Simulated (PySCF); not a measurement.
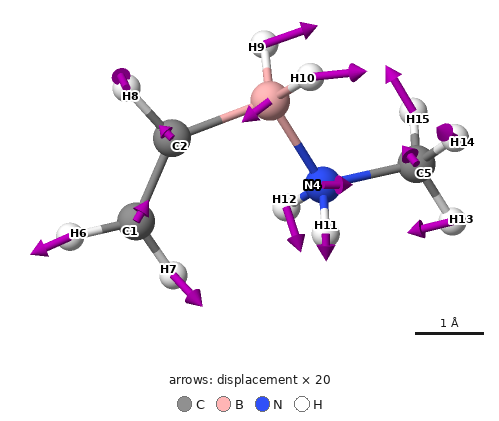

A relaxation of C3H10BN. The starting structure is drawn; purple arrows show the displacements, magnified 20 times. The two geometries are superimposed by the best rigid fit.

The picture is a ball-and-stick view, seen at a tilt.

The start comes from GFN2-xTB. Its atoms were then displaced at random by about 0.01 Å.

These are results of PySCF 2.14.0, density-fitted response routines, PBE0-D3(BJ)/def2-SVP geometry optimisation, gas phase, not measurements. 

Which element moves most?

Hydrogen: up to 0.048 Å, against 0.027 Å for boron.

Describe the change and its energy.

Over 8 geometry steps the energy falls by 3.86 kcal/mol. The atom that moves furthest after the best rigid fit is an H atom (0.048 Å). Largest moves by element: H 0.048 Å, B 0.027 Å, N 0.025 Å, C 0.022 Å. Among the contacts that change: B–H 1.173 → 1.230 Å, C–H 1.051 → 1.096 Å, C–H 1.072 → 1.101 Å, C–N 1.492 → 1.464 Å. Bond angles that change, for instance: H–N–H 108.7° → 105.4°, H–B–H 114.0° → 110.7°, C–B–H 110.5° → 113.0°. Cost: 40 s on 1 thread of Intel(R) Xeon(R) Platinum 8375C CPU @ 2.90GHz, with other jobs on the host.
